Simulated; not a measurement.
# Distances in amorphous Ag₅Ge₂₄Se₇₂

Amorphous Ag₅Ge₂₄Se₇₂ at 4.38 g/cm³. 101 atoms were held at 1600 K for 1.5 ps with the machine-learned potential MACE-MP-0b2 and cooled to 300 K within 9.9 ps, which gives the atoms little time to settle. After that the atoms were relaxed with PBE in the fixed cell. g(r) compares the number of pairs at each distance with that of a uniform spread of atoms, here smoothed by 0.09 Å. Other pairs aren't drawn.

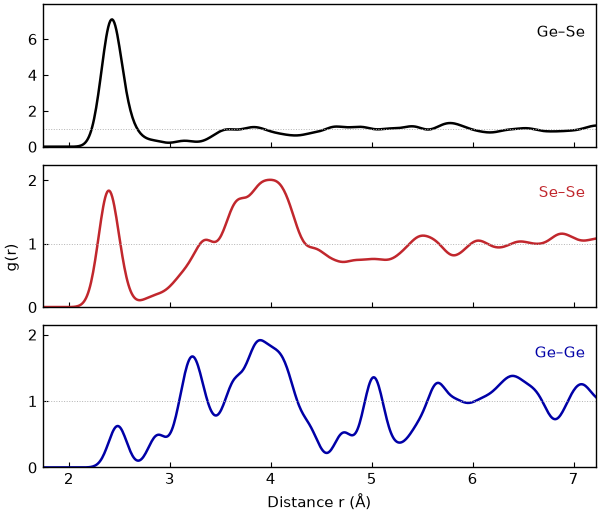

g(r) of Ge–Se peaks at 2.4 Å. Counted to 3.0 Å, a Ge atom has 3.7 Se neighbours on average, and 0.1 Å less or more makes that 3.6 or 3.8. Beyond 7.2 Å, half the width of the box, the cell's own copies would show.

Unless a measurement is named, the values are calculated.

Measured cost: 54 min on 4 threads of Arm Neoverse V1, shared host (relaxation of atoms, PBE, Ag5Ge24Se72, 101 atoms, k-mesh 1×1×1, cutoff 420 eV).
